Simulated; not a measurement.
The compound is Pr2SO2 (space group P-3m1, No. 164), taken as coordinates from a relaxation with the program, DFT, PAW plane waves, pbesol; the starting structure was generated, so it need not be a known form of this composition.

```cif
data_structure
_symmetry_space_group_name_H-M 'P-3m1'
_symmetry_Int_Tables_number 164
_cell_length_a 3.8818
_cell_length_b 3.8818
_cell_length_c 6.6843
_cell_angle_alpha 90.000
_cell_angle_beta 90.000
_cell_angle_gamma 120.000
_cell_volume 87.23
loop_
_atom_site_label
_atom_site_type_symbol
_atom_site_symmetry_multiplicity
_atom_site_Wyckoff_symbol
_atom_site_fract_x
_atom_site_fract_y
_atom_site_fract_z
_atom_site_occupancy
S1 S 1 a 0.00000 0.00000 0.00000 1
O1 O 2 d 0.33333 0.66667 0.63000 1
Pr1 Pr 2 d 0.33333 0.66667 0.27891 1
```

Describe the stacking along c, with columns A (0, 0), B (1/3, 2/3), C (2/3, 1/3) of the hexagonal mesh.

S(A) – Pr(B) – O(C) – O(B) – Pr(C) (five layers in 6.68 Å).

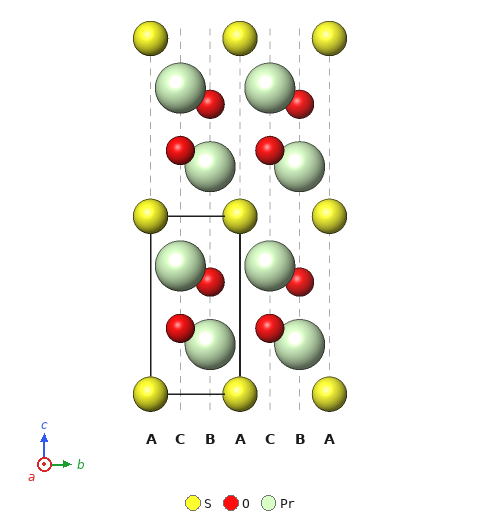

The picture looks along a close-packed row of the hexagonal mesh; c points upwards. The dashed lines mark the three columns A (0, 0), B (1/3, 2/3) and C (2/3, 1/3). The sequence starts with the first layer at or above the cell's origin.

Run time: the run behind this (5 atoms in its input) took 2.9 min of wall time on 2 threads of Intel Xeon Platinum 8488C (Sapphire Rapids), with a peak memory of 0.79 GiB. Launch command: `dft run input.yaml --threads 2 --pin off --max-ram 3584MiB --backend cpu --events-out ev --progress --plain --runs-dir out`. The host was shared, and the program was a development build.
